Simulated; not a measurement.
# Au(100) / 6.0 Å vacuum / Pd(100): current against voltage

Wanted: I(V), the biased transmission and the potential profile of Au(100) / 6.0 Å vacuum / Pd(100).

Program: an electronic-structure code. Level of theory: plane-wave DFT, PBE, PAW files; density and current solved under bias between two reservoirs (Landauer), atoms on ideal sites; PAW set soft_1. Results are calculated unless marked as measured.

### 1. The starting structure

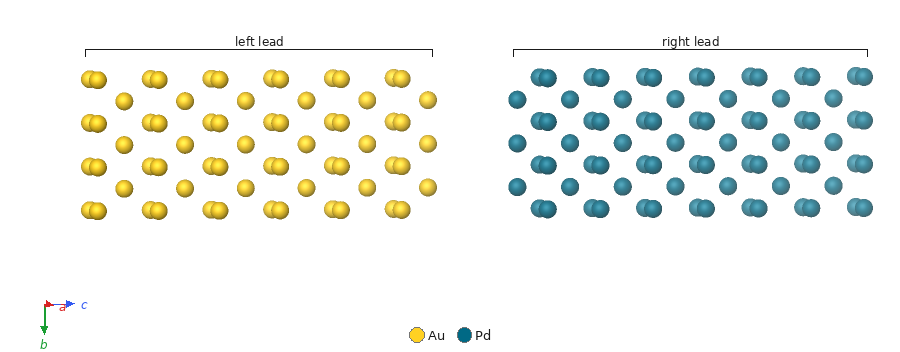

Start, viewed from the side, with the c axis across the page; gold yellow, palladium blue. 1×3×1 cells are drawn. Some periodic images of atoms are drawn too.

The cell holds 26 atoms: 12 Au and 14 Pd. Its edges and angles: a = 2.884 Å, b = 2.884 Å, c = 65.431 Å, α = 90.0°, β = 90.0°, γ = 90.0°. It derives from Au and Pd. Regions: left lead, 12 atoms (12 Au); right lead, 14 atoms (14 Pd). Vacuum lies along c.

### 2. Current against voltage

The density is solved on a 7×7 mesh with one point along the slab's normal, since vacuum closes the cell; the transmission takes a finer 14×14 mesh, because tunnelling weighs small parts of the zone. The current is taken at 300 K, and the energy step of 0.036 eV resolves that Fermi function; the density is filled with the wider smearing of 0.1 eV, which the coarser mesh needs. The outer part of each lead acts as a reservoir. Both signs of the bias are run because the two electrodes differ.

Input file input.yaml:

```yaml
crystal:
  lattice:
    - [2.8837582304, 0.0, 0.0]
    - [0.0, 2.8837582304, 0.0]
    - [0.0, 0.0, 65.431415511]
  atoms:
    - { symbol: Au, position: [0.0, 0.0, 0.1069822492] }
    - { symbol: Au, position: [0.5, 0.5, 0.1381465605] }
    - { symbol: Au, position: [0.0, 0.0, 0.1693108717] }
    - { symbol: Au, position: [0.5, 0.5, 0.200475183] }
    - { symbol: Au, position: [0.0, 0.0, 0.2316394943] }
    - { symbol: Au, position: [0.5, 0.5, 0.2628038056] }
    - { symbol: Au, position: [0.0, 0.0, 0.2939681168] }
    - { symbol: Au, position: [0.5, 0.5, 0.3251324281] }
    - { symbol: Au, position: [0.0, 0.0, 0.3562967394] }
    - { symbol: Au, position: [0.5, 0.5, 0.3874610507] }
    - { symbol: Au, position: [0.0, 0.0, 0.4186253619] }
    - { symbol: Au, position: [0.5, 0.5, 0.4497896732] }
    - { symbol: Pd, position: [0.5, 0.5, 0.541488744] }
    - { symbol: Pd, position: [0.0, 0.0, 0.5685294368] }
    - { symbol: Pd, position: [0.5, 0.5, 0.5955701296] }
    - { symbol: Pd, position: [0.0, 0.0, 0.6226108225] }
    - { symbol: Pd, position: [0.5, 0.5, 0.6496515153] }
    - { symbol: Pd, position: [0.0, 0.0, 0.6766922081] }
    - { symbol: Pd, position: [0.5, 0.5, 0.703732901] }
    - { symbol: Pd, position: [0.0, 0.0, 0.7307735938] }
    - { symbol: Pd, position: [0.5, 0.5, 0.7578142866] }
    - { symbol: Pd, position: [0.0, 0.0, 0.7848549795] }
    - { symbol: Pd, position: [0.5, 0.5, 0.8118956723] }
    - { symbol: Pd, position: [0.0, 0.0, 0.8389363651] }
    - { symbol: Pd, position: [0.5, 0.5, 0.865977058] }
    - { symbol: Pd, position: [0.0, 0.0, 0.8930177508] }
kpoints:
  mp_grid: { grid: [7, 7, 1] }
hamiltonian:
  xc: pbe
  pseudopotentials: { kind: paw, paw: { folder: soft_1 } }
scf:
  occupations: { method: fermi_dirac, width: 0.1 }
  max_iter: 80
output:
  current_voltage:
    leads: [[5, 7], [18, 20]]
    bias: [0.5, -0.5, 1.0, -1.0]
    kmesh: [14, 14]
    de: 0.036
    electrode_ends: [11, 12]
  write_potential: true
  write_density: true
  volumetric_format: npy
  elf: true
```

On the command line:

```bash
dft run input.yaml --threads 4 --pin off --max-ram 15360MiB --backend cpu --events-out ev --progress --plain --runs-dir out
```

Numbers of over 12 decimals in the logs are rounded to 6 here.

The log of the run:

```text
Engine: dft, aarch64-unknown-linux-gnu
Pseudopotentials: kind: paw
Pseudopotential: Au, paw, valence charge 19, recommended cutoff 420 eV (normal), soft_1/Au.paw
Pseudopotential: Pd, paw, valence charge 18, recommended cutoff 420 eV (normal), soft_1/Pd.paw
Functional definition: PBE
  parameter kappa = 0.804
  parameter beta = 0.066725
  exchange = pbe_x(kappa = kappa, mu = beta*pi^2/3)
  correlation = pbe_c(beta = beta)
Crystal: 26 atoms, lattice volume = 544.132 Å³
Basis set: ecut = 420 eV, 10567 PW (Γ)
Bands: 288, of which v1, the nominal top of the filled ones, is band 240 counted from 1 (239 counted from 0)
Symmetry: 8 space group operations
Space group: P4mm (ITA 99), of the structure as read, at distance tolerance 8.2e-5 Å
k-points: 10 of 49
Non-local potential: Au, projectors of the file, l = 0: 3, l = 1: 2, l = 2: 2, l = 3: 1
Non-local potential: Pd, projectors of the file, l = 0: 2, l = 1: 2, l = 2: 2, l = 3: 1
PAW form: soft (Blöchl's): semilocal exchange-correlation on the pseudo side does not see the compensation charge
PAW one-centre angular grid: Au, 590 points (default); XC on 64 Gauss nodes
PAW one-centre angular grid: Pd, 590 points (default); XC on 64 Gauss nodes
Initial wavefunctions: pseudopotential atomic-orbital guess
Functional: x = pbe(κ = 0.804, μ = 0.219515), c = pbe(β = 0.066725)
SCF iter   1: F=—  HF=-255451.902643 eV  |F-HF|=—  |Δ(HF+E_count)|=         —  Δρ=1.24e-1  dr2=2.05e3  ethr=3.10e-3  ⟨swp⟩=6.0  Hψ=10590  notcnv=0  defer=42
preconditioner: auto → LDOS  [metal: Δε(μ)=0.006 eV  Ē_g=8.524 eV  σ=0.100 eV  W_gap=0.01  n_scr=186 (ndim 8)  ℏωp=26.3 eV  f_vac=0.229  D(μ)=30.54/eV (n_scr^D=330)  β→1.0]
SCF iter   2: F=—  HF=-255457.008116 eV  |F-HF|=—  |Δ(HF+E_count)|=    5.11e0  Δρ=1.28e-1  dr2=2.03e2  ethr=3.10e-3  ⟨swp⟩=3.4  Hψ=6974  notcnv=0  defer=245
SCF iter   3: F=—  HF=-255432.839994 eV  |F-HF|=—  |Δ(HF+E_count)|=    2.42e1  Δρ=1.09e-2  dr2=9.51e0  ethr=3.10e-3  ⟨swp⟩=2.9  Hψ=6250  notcnv=0  defer=296
SCF iter   4: F=—  HF=-255432.747445 eV  |F-HF|=—  |Δ(HF+E_count)|=   9.25e-2  Δρ=4.11e-3  dr2=3.59e-1  ethr=1.98e-3  ⟨swp⟩=2.1  Hψ=3500  notcnv=0  defer=296
SCF iter   5: F=—  HF=-255432.727962 eV  |F-HF|=—  |Δ(HF+E_count)|=   1.95e-2  Δρ=1.76e-3  dr2=7.26e-2  ethr=7.47e-5  ⟨swp⟩=2.4  Hψ=4455  notcnv=0  defer=283
SCF iter   6: F=—  HF=-255432.728500 eV  |F-HF|=—  |Δ(HF+E_count)|=   5.38e-4  Δρ=6.97e-4  dr2=8.05e-3  ethr=1.51e-5  ⟨swp⟩=2.0  Hψ=3301  notcnv=0  defer=283
SCF iter   7: F=—  HF=-255432.728315 eV  |F-HF|=—  |Δ(HF+E_count)|=   1.85e-4  Δρ=4.03e-4  dr2=2.57e-3  ethr=1.68e-6  ⟨swp⟩=2.0  Hψ=3932  notcnv=0  defer=283
SCF iter   8: F=—  HF=-255432.728253 eV  |F-HF|=—  |Δ(HF+E_count)|=   6.17e-5  Δρ=2.01e-4  dr2=5.16e-4  ethr=5.35e-7  ⟨swp⟩=1.2  Hψ=2620  notcnv=0  defer=283
[...]
bias -1 V, iteration  5: dr2 1.21e-6 eV, mean Fermi level 13.9294 eV
bias -1 V, iteration  6: dr2 3.02e-7 eV, mean Fermi level 13.9294 eV
bias -1 V, iteration  7: dr2 7.97e-8 eV, mean Fermi level 13.9293 eV
transmission: 135 of 1296 steps passed
transmission: 263 of 1296 steps passed
[...]
transmission: 1296 of 1296 steps passed
WARN: The output density's exchange-correlation potential varies sharply where the density is thin. Do not read a vacuum level from v_tot or v_xc, or from such a field of the output density. On a cell that repeats whose density bears no net charge and no dipole along the vacuum's axis use v_es (v_loc + v_h of the components); under efield.dipole_correction with no amplitude use v_es + v_field, which holds any externa [...]
SCF converged after 14 iterations
Free energy (F): -255432.727671 eV
Harris-Foulkes:  -255432.727671 eV  (|F-HF|=3.87e-8)
Internal energy: -255431.931061 eV  (E = F + TS)
E sigma→0 (E₀):  -255432.329366 eV
Entropy (-TS):   -0.796610 eV (-30.639 meV/atom)
Fermi energy:    13.924255 eV
--- Per-component energies (eV) ---
  E_band       = -7359.662420
  E_kinetic    = 13224.937213
  E_local      = -796789.748851  (includes V_loc(G=0)·N_el)
  E_nonlocal   = 6369.050337
  E_hartree    = 393078.963738
  E_xc         = -4522.872207
  E_vxc        = -5589.987627  (∫ρ·V_xc dr)
  E_paw        = -170134.588445  (= ΣΔE_a)
  E_vpaw       = -10731.872442  (= ΣTr[D̂ρ^β])
  E_aug_tail   = 0.023578  (compensation charges beyond the density's cutoff)
  E_ewald      = 303342.303576
  E_smearing   = -0.796610  (= −TS)
  E_closure    = 0.000000  (closes the sum)
  Σ components = -255432.727671   (vs F -255432.727671, Δ=0.00e0)
--- Band table (eV; the first three rows and the last of 10) ---
  k-point 0: bands = [... 236 lower, 13.1360, 13.1360, 13.2807, 13.4745, 13.4972, 13.4972, 13.6455, 13.7113, ... 44 higher]
  k-point 1: bands = [... 236 lower, 13.0721, 13.2332, 13.2757, 13.3156, 13.3207, 13.3984, 13.5184, 13.6025, ... 44 higher]
  k-point 2: bands = [... 236 lower, 13.3079, 13.3617, 13.3708, 13.4621, 13.6425, 13.6958, 13.8555, 13.9003, ... 44 higher]
  k-point 9: bands = [... 236 lower, 15.2386, 15.6828, 15.9550, 16.0650, 16.3481, 16.6123, 16.6371, 17.1370, ... 44 higher]
--- Current–voltage curve ---
  leads      : [5, 7] from 7.00 to 29.43 and [18, 20] from 35.43 to 58.43 Å, reservoirs outside 21.27 and 43.79
  electrodes : end at 29.43 and 35.43 Å
  density    : 323 bands, filled at a thermal energy of 1.000e-1 eV; current at 300 K
  bias (V)   current (A)   every other point   every other energy   edges, levels   drop (V)   electrons moved   misfit (meV)   iterations
        +0      0.0000e0            0.0000e0             0.0000e0        0.0000e0     +0.000            0.00e0          190.7   9
      +0.5     2.0684e-7           2.0421e-7            2.0710e-7      1.2841e-10     +0.498           7.07e-3          188.3   8
      -0.5    -2.5489e-7          -2.5862e-7           -2.5511e-7       1.8381e-9     -0.496          -7.05e-3          192.4   7
        +1     4.1574e-7           4.1268e-7            4.1593e-7      1.0548e-10     +0.995           1.41e-2          186.0   7
        -1    -6.2787e-7          -6.1397e-7           -6.2746e-7       1.2114e-9     -0.991          -1.39e-2          195.2   7
  At 0 V the conductance is 4.4532e-7 S, 5.3550e12 S/m².
```

Wall time 15 min (4 threads of Arm Neoverse V2, shared host); peak memory 4.4 GiB; 54 min of CPU time.

This step gave:

| Item | Value |
| --- | --- |
| free energy | -255432.7277 eV |
| energy at zero smearing | -255432.3294 eV |
| Fermi energy | 13.92 eV |
| conductance at 0 V | 5.35e12 S/m² |
| conductance at 0 V per cell | 0.005748 G₀ |
| current at 0.5 V | 2.07e-7 A |
| voltage drop at 0.5 V | 0.4977 V |
| current at -0.5 V | -2.55e-7 A |
| voltage drop at -0.5 V | -0.4963 V |
| current at 1 V | 4.16e-7 A |
| voltage drop at 1 V | 0.9954 V |
| current at -1 V | -6.28e-7 A |
| voltage drop at -1 V | -0.9913 V |
| cell area | 8.316 Å² |
| I/V at the lowest positive bias, per cell | 0.005339 G₀ |

Cell area 8.316 Å². Current through one cell, I against bias:

```
bias (V)  current through one cell, I (μA)
  -1.000                            -0.628
  -0.500                            -0.255
   0.000                                 0
   0.500                             0.207
   1.000                             0.416
```

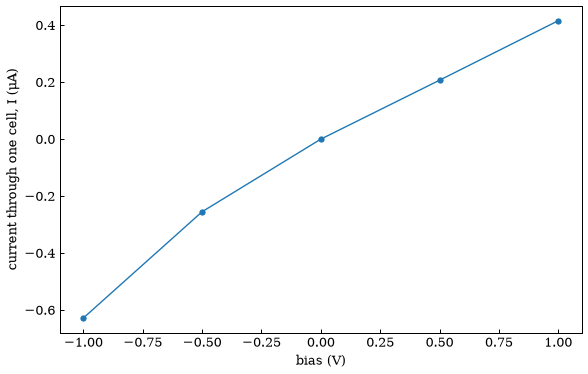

Current through one cell, I against bias.

Curves for up to five of the biases; the window between the two Fermi levels is ±V/2. Transmission per spin, zone mean against energy, zero at the mean Fermi level; read off at these points:

```
energy (eV)      0 V    0.5 V   -0.5 V      1 V     -1 V
      -0.70        -        -        -  0.00409  0.00344
      -0.60        -        -        -  0.00428  0.00820
      -0.50        -  0.00450  0.00648  0.00417  0.00881
      -0.40        -  0.00470  0.00630  0.00400  0.00995
      -0.30        -  0.00468  0.00604  0.00432  0.00719
      -0.22  0.00529  0.00485  0.00686  0.00452  0.00728
      -0.20  0.00538  0.00495  0.00668  0.00457  0.00716
      -0.10  0.00576  0.00500  0.00615  0.00483  0.00740
       0.00  0.00574  0.00526  0.00621  0.00514  0.00717
       0.07  0.00610  0.00550  0.00666  0.00540  0.00767
       0.10  0.00557  0.00560  0.00687  0.00560  0.00741
       0.20  0.00621  0.00600  0.00686  0.00591  0.00780
       0.30        -  0.00645  0.00736  0.00641  0.00813
       0.32        -  0.00656  0.00758  0.00651  0.00825
       0.40        -  0.00697  0.00754  0.00695  0.00854
       0.50        -  0.00755  0.00806  0.00750  0.00860
       0.60        -        -        -  0.00821  0.00941
       0.70        -        -        -  0.00893  0.00960
```

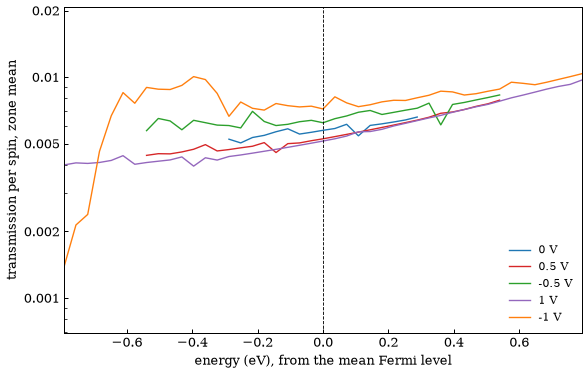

Transmission per spin, zone mean against energy.

Table of open channels of the leads at 0 V, zone mean by energy, zero at the Fermi level:

| energy (eV) | channels left | channels right |
| --- | --- | --- |
| -0.288 | 0.883 | 2.51 |
| -0.252 | 0.862 | 2.43 |
| -0.216 | 0.862 | 2.52 |
| -0.180 | 0.883 | 2.44 |
| -0.144 | 0.903 | 2.34 |
| -0.108 | 0.903 | 2.03 |
| -0.072 | 0.903 | 1.87 |
| -0.036 | 0.903 | 1.80 |
| 0.000 | 0.944 | 1.76 |
| 0.036 | 0.944 | 1.72 |
| 0.072 | 0.944 | 1.70 |
| 0.108 | 0.944 | 1.43 |
| 0.144 | 0.944 | 1.43 |
| 0.180 | 0.944 | 1.35 |
| 0.216 | 0.944 | 1.31 |
| 0.252 | 0.903 | 1.21 |
| 0.288 | 0.985 | 1.07 |

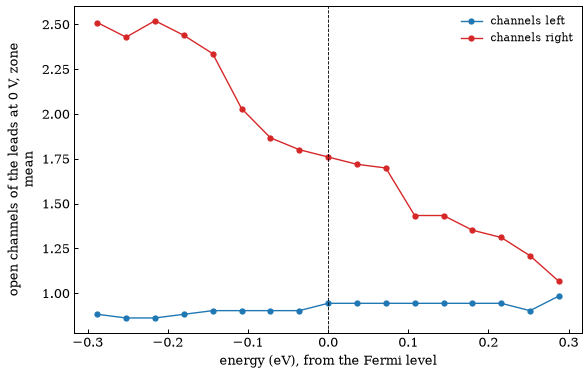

Open channels of the leads at 0 V, zone mean, plotted against energy.

Table of Hartree potential energy less that at 0 V, planar mean by z:

```csv
z (Å),0.5 V (eV),-0.5 V (eV),1 V (eV),-1 V (eV)
0,0.00135,-0.00667,0.00239,-0.00899
5,0.224,-0.229,0.448,-0.454
10,0.253,-0.251,0.506,-0.505
15,0.253,-0.253,0.506,-0.507
20,0.251,-0.249,0.502,-0.500
25,0.252,-0.251,0.503,-0.502
30,0.248,-0.247,0.496,-0.492
35,-0.249,0.249,-0.498,0.496
40,-0.246,0.247,-0.493,0.491
45,-0.246,0.246,-0.493,0.489
50,-0.247,0.247,-0.493,0.493
55,-0.247,0.247,-0.494,0.493
60,-0.235,0.235,-0.468,0.469
65,-0.0181,0.0133,-0.0366,0.0305
```

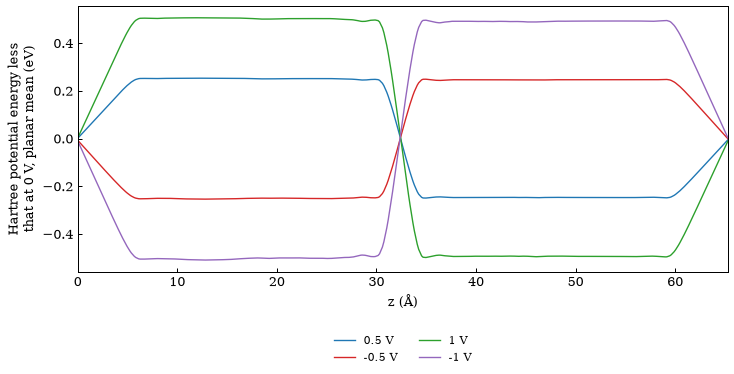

Hartree potential energy less that at 0 V, planar mean, plotted against z.

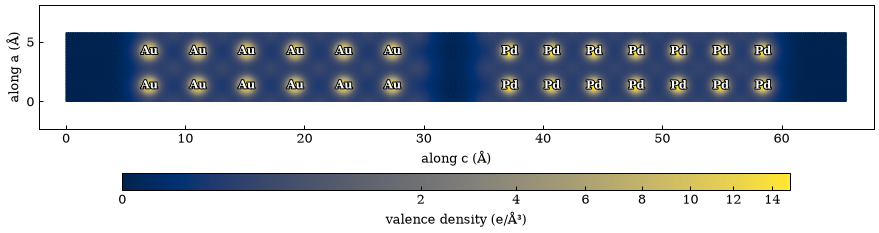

Valence density in the ca plane at fractional y = 0.000, with atoms of Au and Pd within 0.2 Å of it. It is the smooth field of the valence electrons, not physical close to the nuclei. The map starts off the cell's origin, so that atoms lie inside it. The colour scale is stretched toward low values.

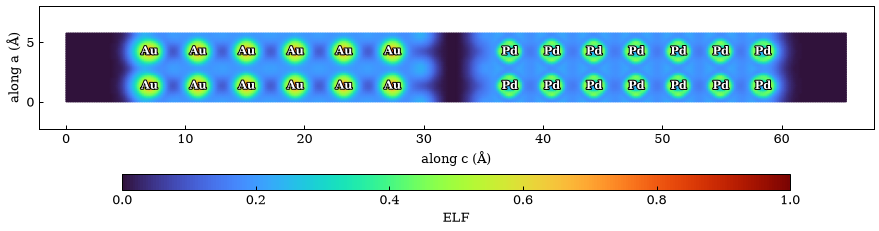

ELF in the ca plane at fractional y = 0.000, with atoms of Au and Pd within 0.2 Å of it. It is the smooth field of the valence electrons, not physical close to the nuclei. The map starts off the cell's origin, so that atoms lie inside it.

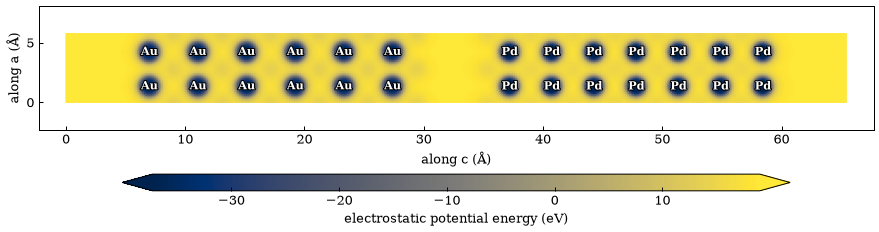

Electrostatic potential energy in the ca plane at fractional y = 0.000, with atoms of Au and Pd within 0.2 Å of it. With pseudopotentials it is smooth inside the atoms' cores, unlike the true potential. The map starts off the cell's origin, so that atoms lie inside it.

The biased cycles converged, and the potential of a lead differs from one period to the next by at most 195 meV, more than the few hundredths of an eV wanted.

By hand: at 1 V the transmission averages 0.00535 per spin between −V/2 and V/2, so I ≈ G0 T V = 7.748×10⁻⁵ S × 0.00535 × 1 V = 4.1e-7 A, against 4.2e-7 A from the program's sum.

### 3. Slope of the curve

This step: plane-wave DFT, PBE, PAW files; density and current solved under bias between two reservoirs (Landauer), differences of the sweep; PAW set soft_1.

dI/dV by differences against bias:

```
bias (V)  dI/dV by differences (G0 a cell)
  -0.750                           0.00963
  -0.250                           0.00658
   0.250                           0.00534
   0.750                           0.00539
```

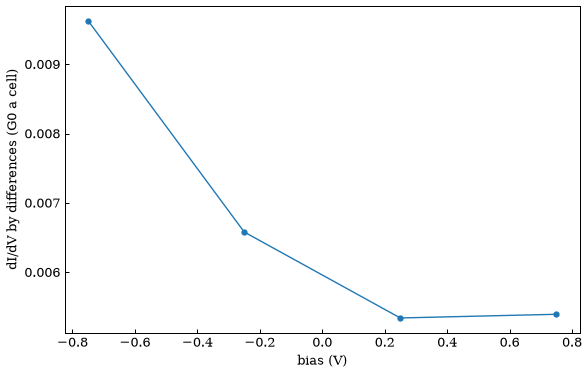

dI/dV by differences, plotted against bias.

Rectification, by row:

| \|V\| (V) | I(+V) / \|I(-V)\| |
| --- | --- |
| 0.5 | 0.8115 |
| 1 | 0.6621 |

### 4. What came out

* conductance at 0 V: 5.4e12 S/m²
* current density at -1 V: -7.55e12 A/m²
* current density at -0.5 V: -3.07e12 A/m²
* current density at 0.5 V: 2.49e12 A/m²
* current density at 1 V: 5.00e12 A/m²
* voltage drop at 1 V: 0.995 V

**Reading.** The junction passes 5.0e12 A/m² at 1 V and has a conductance of 5.4e12 S/m² at 0 V. With 0.0057 G0 per surface cell the junction is in the tunnelling regime. 99.5 % of the bias falls between the cuts in the two leads at 1 V, the rest at the reservoirs. From 0.5 to 1 V in size, I/V changes by a factor of 1.0 on the positive branch (near linear) and 1.2 on the negative one (superlinear). At ±1 V the current is 1.5 times larger when the upper lead has the higher Fermi level, and the half mesh gives the same sense (1.5). The leads' potential fails to repeat by up to 195 meV, more than the few hundredths of an eV wanted. On every other k-point the current differs by up to 2.2 % (at -1 V), a sign, though no proof, that the mesh serves. Spin-orbit coupling is left out, which matters for Au. Pd(100) is stretched by 4.8 % in plane to fit Au(100), at its own atomic volume.

[Logs are printed without paths, hosts, clocks, repeated set-up lines and the standing remarks that a program may print on its own settings, such as how far it seeks lower states.]

[Hosts, paths, dates, database ids (printed as entryN), source tags and the programs' standing remarks are cut or masked in the printed files.]
